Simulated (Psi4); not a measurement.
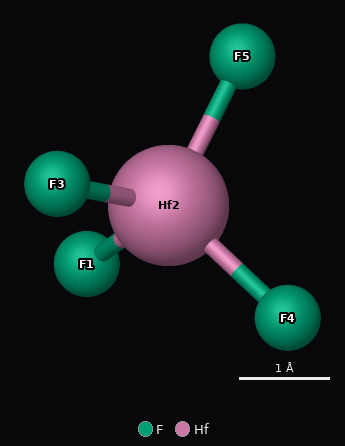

Fig. 1: The input geometry (ball-and-stick view, seen at a tilt; atoms are numbered from 1 in the order of the input). Sticks mark near contacts. Bond lengths as drawn: F–Hf 1.90 Å.

**Run report: HfF4, energy and gradient calculation**

HfF4, multiplicity 3, computed with CAM-B3LYP/def2-SVP, UKS (Psi4 1.11).

The run did not end well. The geometry is that of the parent species in another charge or spin state. The geometry comes from this level: PBE0-D4/def2-TZVP.

## The input (calc.in)
```
memory 2200 MB

molecule mol {
  0 3
  F     -1.71719413    -0.21172492     3.13964768
  Hf     0.00000000     0.00000000     0.00000000
  F      3.06679873    -1.84664037     0.18848128
  F     -2.06581080    -1.37511591    -2.58697837
  F      0.71620620     3.43346229    -0.74113169
  units bohr
  symmetry c1
  no_reorient
  no_com
}

set basis def2-SVP
set reference uks
set puream true
set e_convergence 1e-09
set d_convergence 1e-06
set scf_type pk
set dft_radial_points 99
set dft_spherical_points 590
set maxiter 150
set level_shift 0.3
set level_shift_cutoff 1e-09

E, wfn = gradient('cam-b3lyp', return_wfn=True)
```

Run on 1 thread of Intel Xeon @ 2.50GHz (Skylake/Cascade Lake), 189 GiB of memory available, shared host.

Run as:
```bash
psi4 -n 1 calc.in calc.out
```

## What the program printed
```
Psi4 1.11 release

gradient() will perform analytic gradient computation.

   => Loading Basis Set <=

    Name: DEF2-SVP
    Role: ORBITAL
    Keyword: BASIS

    !!!  WARNING: ECP capability is in beta. Please check occupations closely.  !!!

         ---------------------------------------------------------
                                   SCF
                              UKS Reference
                        1 Threads,   2098 MiB Core
         ---------------------------------------------------------

  ==> Geometry <==

    Molecular point group: c1
    Full point group: C1

    Geometry (in Bohr), charge = 0, multiplicity = 3:

       Center              X                  Y                   Z               Mass
    ------------   -----------------  -----------------  -----------------  -----------------
         F           -1.717194130000    -0.211724920000     3.139647680000    18.998403162730
         HF           0.000000000000     0.000000000000     0.000000000000   179.946557000000
         F            3.066798730000    -1.846640370000     0.188481280000    18.998403162730
         F           -2.065810800000    -1.375115910000    -2.586978370000    18.998403162730
         F            0.716206200000     3.433462290000    -0.741131690000    18.998403162730

  Running in c1 symmetry.

  Rotational constants: A =      0.09246  B =      0.09246  C =      0.09246 [cm^-1]
  Rotational constants: A =   2772.01810  B =   2772.01406  C =   2771.99682 [MHz]
  Nuclear repulsion =  203.528571473602000

  Charge       = 0
  Multiplicity = 3
  Electrons    = 48
  Nalpha       = 25
  Nbeta        = 23

  ==> Algorithm <==

  SCF Algorithm Type is PK.
  DIIS enabled.
  MOM disabled.
  Fractional occupation disabled.
  Guess Type is SAD.
  Energy threshold   = 1.00e-09
  Density threshold  = 1.00e-06
  Integral threshold = 1.00e-12

  ==> Primary Basis <==

  Basis Set: DEF2-SVP
    Blend: DEF2-SVP
    Number of shells: 36
    Number of basis functions: 88
    Number of Cartesian functions: 97
    Spherical Harmonics?: true
    Max angular momentum: 3

  Core potential: DEF2-SVP
    Number of shells: 4
    Number of ECP primitives: 10
    Number of ECP core electrons: 60
    Max angular momentum: 3

  ==> DFT Potential <==

   => LibXC <=

    Version 7.1.2

   => Composite Functional: CAM-B3LYP <=

    CAM-B3LYP Hyb-GGA Exchange-Correlation Functional

    Deriv               =              1
    GGA                 =           TRUE
    Meta                =          FALSE

    Exchange Hybrid     =           TRUE
    MP2 Hybrid          =          FALSE

   => Exchange Functionals <=

    0.3500         Becke 88 [omega = 0.3300]
    0.4600   Short-range recipe for B88 functional - erf [omega = 0.3300]

   => Exact (HF) Exchange <=

    0.4600            HF,LR [omega = 0.3300]
    0.1900               HF

   => Correlation Functionals <=

    0.1900   Vosko, Wilk & Nusair (VWN5)
    0.8100   Lee, Yang & Parr

   => LibXC Density Thresholds  <==

    XC_HYB_GGA_XC_CAM_B3LYP:  1.00E-14

   => Molecular Quadrature <=

    Radial Scheme          =       TREUTLER
    Pruning Scheme         =           NONE
    Nuclear Scheme         =       TREUTLER

    Blocking Scheme        =         OCTREE
    BS radius alpha        =              1
    Pruning alpha          =              1
    Radial Points          =             99
    Spherical Points       =            590
    Total Points           =         282612
    Total Blocks           =           2156
    Max Points             =            256
    Max Functions          =             85
    Weights Tolerance      =       1.00E-15

  ==> Integral Setup <==

  Using in-core PK algorithm.
   Calculation information:
      Number of atoms:                   5
      Number of AO shells:              36
      Number of primitives:             67
      Number of atomic orbitals:        97
      Number of basis functions:        88

      Integral cutoff                 1.00e-12
      Number of threads:                 1

  Performing in-core PK
  Using 23008458 doubles for integral storage.
  We computed 183544 shell quartets total.
  Whereas there are 222111 unique shell quartets.

  Computing range-separated integrals for PK
  We computed 183544 wK shell quartets total.
  Whereas there are 222111 wK unique shell quartets.

  ==> DiskJK: Disk-Based J/K Matrices <==

    J tasked:                  Yes
    K tasked:                  Yes
    wK tasked:                 Yes
    Omega:               3.300E-01
    Memory [MiB]:             1072
    Schwarz Cutoff:          1E-12

  Cached 100.0% of DFT collocation blocks in 0.489 [GiB].

  Minimum eigenvalue in the overlap matrix is 1.3013220747E-02.
  Reciprocal condition number of the overlap matrix is 3.4894198446E-03.
    Using symmetric orthogonalization.

  ==> Pre-Iterations <==

  SCF Guess: Superposition of Atomic Densities via on-the-fly atomic UHF (no occupation information).

   -------------------------
    Irrep   Nso     Nmo
   -------------------------
     A         88      88
   -------------------------
    Total      88      88
   -------------------------

  ==> Iterations <==

                        Total Energy        Delta E     RMS |[F,P]|

   @UKS iter SAD:  -445.94347416838411   -4.45943e+02   0.00000e+00
   @UKS iter   1:  -446.66154730973449   -7.18073e-01   9.17121e-03 DIIS/ADIIS/SHIFT
   @UKS iter   2:  -446.64385829732674    1.76890e-02   1.08642e-02 DIIS/ADIIS/SHIFT
   @UKS iter   3:  -446.89265243397921   -2.48794e-01   3.12886e-03 DIIS/ADIIS/SHIFT
   @UKS iter   4:  -446.91831836965929   -2.56659e-02   7.15296e-04 DIIS/ADIIS/SHIFT
   @UKS iter   5:  -446.92026981487447   -1.95145e-03   2.06649e-04 DIIS/ADIIS/SHIFT
   @UKS iter   6:  -446.92054251143259   -2.72697e-04   7.48561e-05 DIIS/SHIFT
   @UKS iter   7:  -446.92063899349256   -9.64821e-05   5.27872e-05 DIIS/SHIFT
   @UKS iter   8:  -446.92069099402693   -5.20005e-05   3.32820e-05 DIIS/SHIFT
   @UKS iter   9:  -446.92072479437667   -3.38003e-05   2.56895e-05 DIIS/SHIFT
[... 131 lines of further cycles ...]
   @UKS iter 141:  -446.92072580476975    4.57482e-06   2.55404e-05 DIIS/SHIFT
   @UKS iter 142:  -446.92072356680700    2.23796e-06   2.44322e-05 DIIS/SHIFT
   @UKS iter 143:  -446.92072762596871   -4.05916e-06   1.15552e-05 DIIS/SHIFT
   @UKS iter 144:  -446.92072839397781   -7.68009e-07   1.15722e-05 DIIS/SHIFT
   @UKS iter 145:  -446.92072857449148   -1.80514e-07   1.25104e-05 DIIS/SHIFT
   @UKS iter 146:  -446.92072838300652    1.91485e-07   1.41458e-05 DIIS/SHIFT
   @UKS iter 147:  -446.92072804625656    3.36750e-07   1.52791e-05 DIIS/SHIFT
   @UKS iter 148:  -446.92073059667155   -2.55041e-06   9.45263e-06 DIIS/SHIFT
   @UKS iter 149:  -446.92073214686019   -1.55019e-06   9.27681e-06 DIIS/SHIFT
   @UKS iter 150:  -446.92073345205847   -1.30520e-06   9.20596e-06 DIIS/SHIFT

PsiException: Could not converge SCF iterations in 150 iterations.

  Failed to converge.

psi4.driver.p4util.exceptions.SCFConvergenceError: Could not converge SCF iterations in 150 iterations.

Printing out the relevant lines from the Psithon --> Python processed input file:
    core.set_global_option("DFT_RADIAL_POINTS", 99)
    core.set_global_option("DFT_SPHERICAL_POINTS", 590)
    core.set_global_option("MAXITER", 150)
    core.set_global_option("LEVEL_SHIFT", 0.3)
    core.set_global_option("LEVEL_SHIFT_CUTOFF", 1e-09)
--> E, wfn = gradient('cam-b3lyp', return_wfn=True)

!-------------------------------------------------------!
!                                                       !
!  Could not converge SCF iterations in 150 iterations. !
!                                                       !
!-------------------------------------------------------!

    Psi4 run time: 0:05:46.34
```

## What the run reported

```csv
quantity,value
outcome,not converged
wall time,5.8 min
peak memory,0.91 GiB
```

The run did not converge: “Could not converge SCF iterations in 150 iterations.” Its last values are not results. Further notes kept with the run: occupations held by overlap or a lasting level shift; may not be the lowest state.
